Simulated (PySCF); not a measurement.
# IrF4: ligand-field states

What do calculations give for the ligand-field states of IrF4?

Computed with PySCF 2.14.0 and routines of our own; the level stands in each step. Atoms count from 0.

## Step 1: The starting structure

5 atoms, charge 0, states of the metal's open shell are computed; geometry from: model geometry, bond lengths from ionic radii.

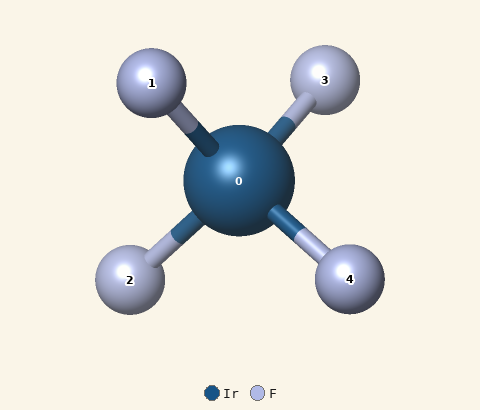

The starting geometry (iridium blue, fluorine light blue); sticks join atoms by distance alone.

## Step 2: Ligand-field states: state-averaged CASSCF

The job: settings as JSON, then the geometry in Å.

```
{"job": {"kind": "lf", "basis": {"metal": "x2c-TZVPall", "ligand": "x2c-SVPall"}, "nevpt": true}, "charge": 0, "metal": "Ir", "open_shell": "d5"}
Ir     0.000000     0.000000     0.000000
F      1.042117     1.042117     1.042118
F     -1.042117    -1.042117     1.042118
F     -1.042117     1.042117    -1.042118
F      1.042117    -1.042117    -1.042118
```

Method: state-averaged CASSCF of the metal d shell, SC-NEVPT2 on the averaged canonical orbitals, state-interaction spin-orbit coupling.

On the command line:

```console
$ OMP_NUM_THREADS=1 python lf_run.py task.json out
```

The driver reads the jobs from task.json and runs them one after another.

The log of the run:

```text
basis functions 137, electrons 113, active (5e, 5o)
stage 1: DIIS on the effective Fock matrix, level shift 0.30
cycle   1  E = -18223.0507279179  dE = -1.822e+04  max|g| = 7.940e-01
cycle   2  E = -18222.1408842618  dE =  9.098e-01  max|g| = 6.843e-01
cycle   3  E = -18223.4421022963  dE = -1.301e+00  max|g| = 6.086e-01
cycle   4  E = -18224.0948042618  dE = -6.527e-01  max|g| = 7.256e-02
cycle   5  E = -18224.1019963607  dE = -7.192e-03  max|g| = 2.681e-02
cycle   6  E = -18224.1033273257  dE = -1.331e-03  max|g| = 9.543e-03
cycle   7  E = -18224.1036654519  dE = -3.381e-04  max|g| = 7.073e-03
cycle   8  E = -18224.1037804070  dE = -1.150e-04  max|g| = 2.355e-03
cycle   9  E = -18224.1037945010  dE = -1.409e-05  max|g| = 1.385e-03
cycle  10  E = -18224.1037985541  dE = -4.053e-06  max|g| = 5.177e-04
cycle  11  E = -18224.1037992356  dE = -6.815e-07  max|g| = 2.368e-04
cycle  12  E = -18224.1037993754  dE = -1.398e-07  max|g| = 1.059e-04
cycle  13  E = -18224.1037993957  dE = -2.033e-08  max|g| = 6.720e-05
cycle  14  E = -18224.1037994014  dE = -5.679e-09  max|g| = 3.531e-05
cycle  15  E = -18224.1037994028  dE = -1.401e-09  max|g| = 1.843e-05
cycle  16  E = -18224.1037994031  dE = -3.311e-10  max|g| = 1.029e-05
cycle  17  E = -18224.1037994032  dE = -1.019e-10  max|g| = 5.734e-06
converged average energy = -18224.1037994032

 mult deg   label        CASSCF/cm-1   NEVPT2/cm-1
   2   3   2T2                 0.0           0.0
   6   1   6A1             -1114.2        4739.9
   4   3   4T1              4680.5        6359.2
   4   3   4T2              8174.1        9505.3
   2   1   2A2             11898.8       12680.5
   2   3   2T1             13899.6       14586.2
   2   2   2E              15038.5       15220.7
   2   3   2T2             16445.6       16260.9
   2   3   2T1             21435.0       20086.0
   4   3   4T2             19230.1       20442.1
   2   1   2A1             21423.4       20619.0
   4   1   4A1             18816.1       21142.1
   2   3   2T2             23094.2       21662.5
   4   2   4E              19483.4       21829.1
   4   2   4E              24846.4       24821.5
   2   2   2E              26380.6       25691.5
   4   3   4T1             28887.9       28258.9
   2   3   2T2             28262.3       28359.4
   2   1   2A1             28334.3       29031.8
   2   3   2T2             33001.1       31492.9
   2   2   2E              33445.8       32044.2
   4   1   4A2             32167.8       32052.6
   2   3   2T1             33595.1       32665.7
   2   3   2T1             33859.4       33378.0
   2   1   2A2             36924.0       35495.9
   2   1   2A1             40605.6       37132.5
   2   2   2E              40000.8       37432.5
   2   3   2T1             40524.7       37910.8
   2   3   2T2             42192.2       40106.3
   4   3   4T1             40104.8       40380.1
   4   3   4T2             44098.2       43618.3
   2   2   2E              48259.7       44416.3
   2   1   2A2             46994.9       45704.8
   2   3   2T1             47657.3       47185.2
   2   3   2T1             52771.9       48228.3
   2   2   2E              53215.4       48783.9
   2   3   2T2             52819.6       49078.5
   2   3   2T2             58482.2       52585.5
   2   1   2A1             59177.7       54369.2
   2   3   2T2             56877.2       54796.7
   2   3   2T1             66700.3       57530.0
   2   2   2E              75619.7       64756.3
   2   3   2T2             77286.3       69848.2

spin-orbit levels / cm-1
      0.00  x4  2T2 0.61 4T1 0.20 4T2 0.05
   1764.45  x2  2T2 0.39 4T1 0.37 6A1 0.14
   7113.66  x4  6A1 0.55 4T1 0.24 2T2 0.15
   8874.89  x2  6A1 0.55 2T2 0.30 2A2 0.04
  11238.86  x2  4T1 0.92
  11404.84  x4  4T1 0.83 2T2 0.05 4T2 0.03
  14151.68  x4  4T2 0.84
  14153.25  x2  4T2 0.73 2A2 0.16 2T2 0.04
  14171.83  x2  4T2 0.86
  14601.05  x4  4T2 0.79 2T2 0.05 2T2 0.04
  16662.41  x2  2A2 0.42 4T2 0.29 4T2 0.11
  16794.64  x4  4T1 0.41 6A1 0.31 2T2 0.09
  17716.21  x2  2T1 0.82 4E 0.10
  17741.95  x2  4T1 0.40 6A1 0.23 2T2 0.15
  18217.33  x4  2T1 0.55 4A1 0.13 4T1 0.07
  19979.35  x4  2E 0.55 2T1 0.10 4T2 0.08
  20042.62  x2  2T2 0.53 4E 0.12 4E 0.11
  20370.18  x4  2T2 0.68 4E 0.07 4T2 0.06
  22384.77  x2  2T1 0.54 4T2 0.23 2A1 0.09
  22648.20  x4  2T1 0.33 4T2 0.25 2T2 0.19
```

Wall time 18 s (1 thread of Arm Neoverse V2, shared host); peak memory 0.34 GiB.

Warnings kept with the result: strongly covalent, metal-shell active space is small for this complex.

In short:

```csv
quantity,value
spin-orbit constant ζ,3422 cm⁻¹
```

Powder susceptibility:

```csv
T (K),χT (cm³ K/mol),μ(eff)
2,0.250,1.41
5,0.252,1.42
10,0.254,1.43
20,0.259,1.44
30,0.264,1.45
50,0.274,1.48
75,0.287,1.51
100,0.299,1.55
150,0.324,1.61
200,0.349,1.67
250,0.374,1.73
300,0.399,1.79
```

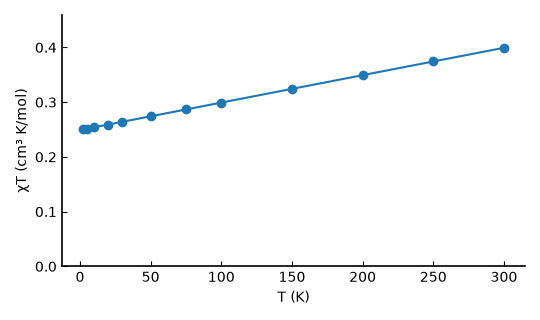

χT against temperature.

## Step 3: Ligand-field states: state-averaged CASSCF (bond length × 0.92)

The job: settings as JSON, then the geometry in Å.

```
{"job": {"kind": "lf", "basis": {"metal": "x2c-TZVPall", "ligand": "x2c-SVPall"}, "nevpt": true, "reuse": true}, "charge": 0, "metal": "Ir", "open_shell": "d5"}
Ir     0.000000     0.000000     0.000000
F      0.958748     0.958748     0.958748
F     -0.958748    -0.958748     0.958748
F     -0.958748     0.958748    -0.958748
F      0.958748    -0.958748    -0.958748
```

Method: state-averaged CASSCF of the metal d shell, SC-NEVPT2 on the averaged canonical orbitals, state-interaction spin-orbit coupling.

The log of the run:

```text
basis functions 137, electrons 113, active (5e, 5o)
start from the orbitals of the previous structure
stage 1: DIIS on the effective Fock matrix, level shift 0.30
cycle   1  E = -18220.1393656189  dE = -1.822e+04  max|g| = 3.549e+01
cycle   2  E = -18223.7636309520  dE = -3.624e+00  max|g| = 3.809e-01
cycle   3  E = -18223.8840538237  dE = -1.204e-01  max|g| = 1.275e-01
cycle   4  E = -18223.9027880142  dE = -1.873e-02  max|g| = 5.212e-02
cycle   5  E = -18223.9065010557  dE = -3.713e-03  max|g| = 1.930e-02
cycle   6  E = -18223.9068870119  dE = -3.860e-04  max|g| = 1.129e-02
cycle   7  E = -18223.9069805666  dE = -9.355e-05  max|g| = 5.977e-03
cycle   8  E = -18223.9069979016  dE = -1.733e-05  max|g| = 2.977e-03
cycle   9  E = -18223.9070011657  dE = -3.264e-06  max|g| = 1.369e-03
cycle  10  E = -18223.9070017064  dE = -5.407e-07  max|g| = 6.362e-04
cycle  11  E = -18223.9070018098  dE = -1.034e-07  max|g| = 2.818e-04
cycle  12  E = -18223.9070018277  dE = -1.791e-08  max|g| = 1.247e-04
cycle  13  E = -18223.9070018313  dE = -3.598e-09  max|g| = 5.385e-05
cycle  14  E = -18223.9070018319  dE = -6.403e-10  max|g| = 2.304e-05
cycle  15  E = -18223.9070018320  dE = -9.459e-11  max|g| = 9.722e-06
converged average energy = -18223.9070018320

 mult deg   label        CASSCF/cm-1   NEVPT2/cm-1
   2   3   2T2                 0.0           0.0
   4   3   4T1              9794.5       10657.6
   4   3   4T2             12959.4       13399.7
   6   1   6A1              9483.6       13667.2
   2   1   2A2             16094.3       16128.7
   2   3   2T1             18586.4       18351.5
   2   2   2E              19215.5       18536.7
   2   3   2T2             21589.2       20411.5
   2   1   2A1             25246.5       23159.2
   2   3   2T1             26737.1       24164.7
   2   3   2T2             27984.3       24890.2
   4   3   4T2             28475.1       28145.1
   4   1   4A1             28940.3       29182.7
   4   2   4E              29369.3       30024.7
   2   2   2E              32826.0       30165.2
   4   2   4E              35154.1       33085.3
   2   3   2T2             37105.2       35845.6
   4   3   4T1             38656.6       36055.1
   2   1   2A1             37735.6       36782.0
   2   3   2T2             42146.2       38793.0
   4   1   4A2             41367.9       39414.6
   2   3   2T1             42346.3       39645.7
   2   2   2E              42643.6       39801.5
   2   3   2T1             43121.2       40978.5
   2   1   2A2             46936.1       43331.1
   2   1   2A1             50425.0       44893.7
   2   2   2E              49896.4       44966.0
   2   3   2T1             50143.7       45374.6
   2   3   2T2             51958.9       47427.0
   2   2   2E              57655.2       51493.8
   4   3   4T1             54529.4       52303.9
   2   3   2T1             59631.9       54089.7
   4   3   4T2             58249.1       55050.6
   2   1   2A2             60639.4       56904.3
   2   3   2T2             63674.2       57152.6
   2   3   2T1             63854.5       59339.3
   2   2   2E              65524.3       59723.7
   2   3   2T2             69919.4       62588.1
   2   1   2A1             71877.5       64469.8
   2   3   2T2             72096.3       65929.2
   2   3   2T1             78646.8       67735.6
   2   2   2E              87607.3       74726.5
   2   3   2T2             93885.6       84231.9

spin-orbit levels / cm-1
      0.00  x4  2T2 0.79 4T1 0.11 4T2 0.04
   1403.33  x2  2T2 0.68 4T1 0.21 2A2 0.03
  11468.65  x4  4T1 0.53 6A1 0.36 2T2 0.07
  12416.78  x2  6A1 0.39 4T1 0.37 2T2 0.17
  14007.79  x2  4T1 0.96
  14013.51  x4  4T1 0.90
  16311.51  x4  4T2 0.91
  16338.90  x2  4T2 0.92
  16760.48  x2  4T2 0.86 2A2 0.08
  16774.87  x4  4T2 0.87 2T2 0.04
  18665.45  x2  2A2 0.68 4T2 0.17 2T2 0.06
  20450.74  x2  2T1 0.91 4E 0.05
  20659.53  x4  2T1 0.36 2E 0.27 6A1 0.13
  21078.84  x4  2T1 0.41 6A1 0.27 4T1 0.15
  21350.82  x2  6A1 0.55 4T1 0.33 2T2 0.05
  21710.62  x4  2E 0.47 6A1 0.19 4T1 0.17
  22822.56  x2  2T2 0.71 4E 0.07 4E 0.06
  23016.59  x4  2T2 0.82 4E 0.04
  24991.52  x2  2A1 0.44 2T1 0.43 4T2 0.06
  25847.80  x4  2T1 0.46 2T2 0.30 4T2 0.11
```

Run time: 11 s. Hardware: 1 thread of Arm Neoverse V2, shared host; peak memory 0.35 GiB.

Warnings kept with the result: strongly covalent, metal-shell active space is small for this complex.

In short:

```csv
quantity,value
spin-orbit constant ζ,3129 cm⁻¹
```

Powder susceptibility:

```csv
T (K),χT (cm³ K/mol),μ(eff)
2,0.157,1.12
20,0.164,1.15
100,0.196,1.25
300,0.276,1.49
```

## Step 4: Ligand-field states: state-averaged CASSCF (bond length × 0.96)

The job: settings as JSON, then the geometry in Å.

```
{"job": {"kind": "lf", "basis": {"metal": "x2c-TZVPall", "ligand": "x2c-SVPall"}, "nevpt": true, "reuse": true}, "charge": 0, "metal": "Ir", "open_shell": "d5"}
Ir     0.000000     0.000000     0.000000
F      1.000432     1.000432     1.000433
F     -1.000432    -1.000432     1.000433
F     -1.000432     1.000432    -1.000433
F      1.000432    -1.000432    -1.000433
```

Level: state-averaged CASSCF of the metal d shell, SC-NEVPT2 on the averaged canonical orbitals, state-interaction spin-orbit coupling.

The log of the run:

```text
basis functions 137, electrons 113, active (5e, 5o)
start from the orbitals of the previous structure
stage 1: DIIS on the effective Fock matrix, level shift 0.30
cycle   1  E = -18222.8637737560  dE = -1.822e+04  max|g| = 1.946e+01
cycle   2  E = -18223.9993109838  dE = -1.136e+00  max|g| = 2.498e-01
cycle   3  E = -18224.0321054007  dE = -3.279e-02  max|g| = 4.808e-02
cycle   4  E = -18224.0346127518  dE = -2.507e-03  max|g| = 2.826e-02
cycle   5  E = -18224.0356102131  dE = -9.975e-04  max|g| = 1.047e-02
cycle   6  E = -18224.0357157509  dE = -1.055e-04  max|g| = 5.924e-03
cycle   7  E = -18224.0357372370  dE = -2.149e-05  max|g| = 3.229e-03
cycle   8  E = -18224.0357418733  dE = -4.636e-06  max|g| = 1.709e-03
cycle   9  E = -18224.0357429591  dE = -1.086e-06  max|g| = 7.824e-04
cycle  10  E = -18224.0357431360  dE = -1.769e-07  max|g| = 3.908e-04
cycle  11  E = -18224.0357431791  dE = -4.308e-08  max|g| = 1.752e-04
cycle  12  E = -18224.0357431867  dE = -7.585e-09  max|g| = 7.817e-05
cycle  13  E = -18224.0357431881  dE = -1.412e-09  max|g| = 3.393e-05
cycle  14  E = -18224.0357431884  dE = -2.619e-10  max|g| = 1.454e-05
cycle  15  E = -18224.0357431884  dE = -4.002e-11  max|g| = 6.241e-06
converged average energy = -18224.0357431884

 mult deg   label        CASSCF/cm-1   NEVPT2/cm-1
   2   3   2T2                 0.0           0.0
   4   3   4T1              7024.2        8280.6
   6   1   6A1              3733.8        8733.1
   4   3   4T2             10398.1       11249.4
   2   1   2A2             13853.9       14246.6
   2   3   2T1             16064.2       16279.5
   2   2   2E              16999.1       16733.3
   2   3   2T2             18816.1       18138.7
   2   1   2A1             23287.0       21767.0
   2   3   2T1             23892.2       21945.2
   2   3   2T2             25400.0       23088.8
   4   3   4T2             23483.2       23932.2
   4   1   4A1             23475.8       24760.8
   4   2   4E              24009.1       25505.7
   2   2   2E              29517.4       27847.5
   4   2   4E              29559.8       28524.8
   2   3   2T2             32306.8       31773.4
   4   3   4T1             33422.2       31786.9
   2   1   2A1             32632.8       32548.8
   2   3   2T2             37211.9       34801.7
   4   1   4A2             36366.7       35317.0
   2   2   2E              37603.6       35500.8
   2   3   2T1             37632.1       35812.7
   2   3   2T1             38096.6       36793.8
   2   1   2A2             41515.3       39004.8
   2   1   2A1             45087.4       40627.1
   2   2   2E              44521.8       40797.1
   2   3   2T1             44995.3       41329.4
   2   3   2T2             46766.2       43444.7
   4   3   4T1             46648.6       45740.4
   2   2   2E              52616.9       47562.2
   4   3   4T2             50559.0       48750.7
   2   1   2A2             53226.0       50779.1
   2   3   2T1             53617.2       51023.0
   2   3   2T1             57436.3       52578.5
   2   3   2T2             57995.1       53045.3
   2   2   2E              58705.8       53736.7
   2   3   2T2             63345.3       57692.1
   2   3   2T2             64102.6       58950.5
   2   1   2A1             65015.7       58957.0
   2   3   2T1             72065.6       62055.1
   2   2   2E              81098.5       69273.7
   2   3   2T2             84644.7       76260.0

spin-orbit levels / cm-1
      0.00  x4  2T2 0.71 4T1 0.15 4T2 0.04
   1781.39  x2  2T2 0.55 4T1 0.30 6A1 0.06
   9029.48  x4  6A1 0.48 4T1 0.37 2T2 0.11
  10355.08  x2  6A1 0.51 2T2 0.23 4T1 0.17
  12359.46  x2  4T1 0.94
  12466.66  x4  4T1 0.86 2T2 0.04
  15063.52  x4  4T2 0.88
  15083.75  x2  4T2 0.89
  15220.26  x2  4T2 0.79 2A2 0.13 2T2 0.03
  15464.88  x4  4T2 0.83 2T2 0.04 2T2 0.03
  17549.42  x2  2A2 0.55 4T2 0.23 4T2 0.08
  18414.52  x4  6A1 0.39 4T1 0.34 2E 0.10
  18847.13  x2  2T1 0.87 4E 0.07
  19036.22  x2  4T1 0.41 6A1 0.37 2T2 0.08
  19371.06  x4  2T1 0.61 4A1 0.09 4T1 0.07
  20674.63  x4  2E 0.60 2T1 0.12 4T1 0.07
  21264.15  x2  2T2 0.63 4E 0.09 4E 0.09
  21492.22  x4  2T2 0.75 4E 0.05 4T2 0.04
  23609.16  x2  2T1 0.55 2A1 0.20 4T2 0.14
  24078.81  x4  2T1 0.41 2T2 0.24 4T2 0.17
```

Wall time 11 s (1 thread of Arm Neoverse V2, shared host); peak memory 0.35 GiB.

Warnings kept with the result: strongly covalent, metal-shell active space is small for this complex.

From this job:

```csv
quantity,value
spin-orbit constant ζ,3300 cm⁻¹
```

Powder susceptibility:

```csv
T (K),χT (cm³ K/mol),μ(eff)
2,0.182,1.21
20,0.189,1.23
100,0.222,1.33
300,0.302,1.55
```

## Step 5: Ligand-field states: state-averaged CASSCF (bond length × 1.04)

The job: settings as JSON, then the geometry in Å.

```
{"job": {"kind": "lf", "basis": {"metal": "x2c-TZVPall", "ligand": "x2c-SVPall"}, "nevpt": true, "reuse": true}, "charge": 0, "metal": "Ir", "open_shell": "d5"}
Ir     0.000000     0.000000     0.000000
F      1.083802     1.083802     1.083802
F     -1.083802    -1.083802     1.083802
F     -1.083802     1.083802    -1.083802
F      1.083802    -1.083802    -1.083802
```

Method: state-averaged CASSCF of the metal d shell, SC-NEVPT2 on the averaged canonical orbitals, state-interaction spin-orbit coupling.

The log of the run:

```text
basis functions 137, electrons 113, active (5e, 5o)
start from the orbitals of the previous structure
stage 1: DIIS on the effective Fock matrix, level shift 0.30
cycle   1  E = -18221.5601336471  dE = -1.822e+04  max|g| = 3.621e+01
cycle   2  E = -18224.0351197504  dE = -2.475e+00  max|g| = 3.598e-01
cycle   3  E = -18224.1188807118  dE = -8.376e-02  max|g| = 7.072e-02
cycle   4  E = -18224.1254091933  dE = -6.528e-03  max|g| = 4.855e-02
cycle   5  E = -18224.1285320895  dE = -3.123e-03  max|g| = 2.456e-02
cycle   6  E = -18224.1289196420  dE = -3.876e-04  max|g| = 1.220e-02
cycle   7  E = -18224.1290187055  dE = -9.906e-05  max|g| = 8.390e-03
cycle   8  E = -18224.1290424887  dE = -2.378e-05  max|g| = 5.085e-03
cycle   9  E = -18224.1290552732  dE = -1.278e-05  max|g| = 2.476e-03
cycle  10  E = -18224.1290576387  dE = -2.365e-06  max|g| = 1.175e-03
cycle  11  E = -18224.1290581050  dE = -4.664e-07  max|g| = 5.330e-04
cycle  12  E = -18224.1290581865  dE = -8.147e-08  max|g| = 2.580e-04
cycle  13  E = -18224.1290582042  dE = -1.768e-08  max|g| = 1.168e-04
cycle  14  E = -18224.1290582085  dE = -4.326e-09  max|g| = 5.139e-05
cycle  15  E = -18224.1290582093  dE = -7.967e-10  max|g| = 2.225e-05
cycle  16  E = -18224.1290582095  dE = -1.673e-10  max|g| = 1.015e-05
cycle  17  E = -18224.1290582095  dE = -4.366e-11  max|g| = 4.400e-06
converged average energy = -18224.1290582095

 mult deg   label        CASSCF/cm-1   NEVPT2/cm-1
   2   3   2T2                 0.0           0.0
   6   1   6A1             -5164.8        1672.5
   4   3   4T1              2713.6        4883.5
   4   3   4T2              6249.2        8178.9
   2   1   2A2             10193.9       11435.7
   2   3   2T1             12056.1       13276.1
   2   2   2E              13310.1       14018.9
   2   3   2T2             14443.7       14791.1
   4   3   4T2             15637.0       17668.3
   4   1   4A1             14876.0       18330.0
   2   3   2T1             19336.8       18609.3
   4   2   4E              15707.3       18995.6
   2   1   2A1             19631.1       19786.3
   2   3   2T2             21009.6       20655.0
   4   2   4E              20918.6       21968.0
   2   2   2E              23509.0       23797.9
   4   3   4T1             24983.0       25485.6
   2   3   2T2             24924.0       25592.6
   2   1   2A1             24781.5       26205.4
   2   3   2T2             29440.5       28864.2
   2   2   2E              30046.4       29421.5
   4   1   4A2             28689.9       29625.3
   2   3   2T1             30163.9       30215.5
   2   3   2T1             30327.4       30733.6
   2   1   2A2             33074.5       32813.1
   2   1   2A1             36894.1       34408.0
   2   2   2E              36222.8       34858.3
   2   3   2T1             36697.1       35154.4
   4   3   4T1             34752.4       36204.4
   2   3   2T2             38211.9       37436.7
   4   3   4T2             38738.2       39649.3
   2   1   2A2             41824.3       41684.9
   2   2   2E              44448.9       41928.6
   2   3   2T1             42426.5       43583.1
   2   2   2E              48956.1       44975.2
   2   3   2T1             49048.8       45367.5
   2   3   2T2             48383.3       45725.4
   2   3   2T2             54208.4       49577.6
   2   1   2A1             54257.7       50719.8
   2   3   2T2             51049.0       50741.1
   2   3   2T1             62353.8       54081.3
   2   2   2E              71053.0       61159.5
   2   3   2T2             71538.1       64944.6

spin-orbit levels / cm-1
      0.00  x4  2T2 0.50 4T1 0.24 6A1 0.10
   1505.95  x2  4T1 0.39 2T2 0.26 6A1 0.25
   5862.25  x4  6A1 0.57 2T2 0.21 4T1 0.15
   8094.19  x2  6A1 0.51 2T2 0.36 2A2 0.06
  10601.94  x2  4T1 0.91
  10796.84  x4  4T1 0.81 2T2 0.05 4T2 0.03
  13527.92  x2  4T2 0.66 2A2 0.19 2T2 0.05
  13612.52  x4  4T2 0.81 4T2 0.03 2E 0.03
  13618.47  x2  4T2 0.82 4T2 0.04 2T1 0.03
  14159.35  x4  4T2 0.75 2T2 0.06 2T2 0.05
  15874.75  x4  4T1 0.43 6A1 0.24 2T2 0.13
  16082.56  x2  4T2 0.36 2A2 0.32 4T2 0.13
  17023.27  x2  2T1 0.78 4E 0.13
  17120.40  x2  4T1 0.38 2T2 0.19 6A1 0.16
  17447.05  x4  2T1 0.49 4A1 0.16 4T1 0.08
  19215.09  x2  2T2 0.45 4E 0.14 4E 0.13
  19529.96  x4  2E 0.48 4T2 0.11 2T1 0.09
  19659.08  x4  2T2 0.60 4E 0.09 4T2 0.07
  21484.47  x2  2T1 0.48 4T2 0.29 4T2 0.05
  21593.04  x4  4T2 0.32 2T1 0.25 2T2 0.14
```

Run time: 11 s. Hardware: 1 thread of Arm Neoverse V2, shared host; peak memory 0.35 GiB.

Warnings kept with the result: strongly covalent, metal-shell active space is small for this complex.

Key values:

```csv
quantity,value
spin-orbit constant ζ,3506 cm⁻¹
```

Powder susceptibility:

```csv
T (K),χT (cm³ K/mol),μ(eff)
2,0.381,1.75
20,0.393,1.77
100,0.449,1.90
300,0.589,2.17
```

(Continued in part 2 of 2.)
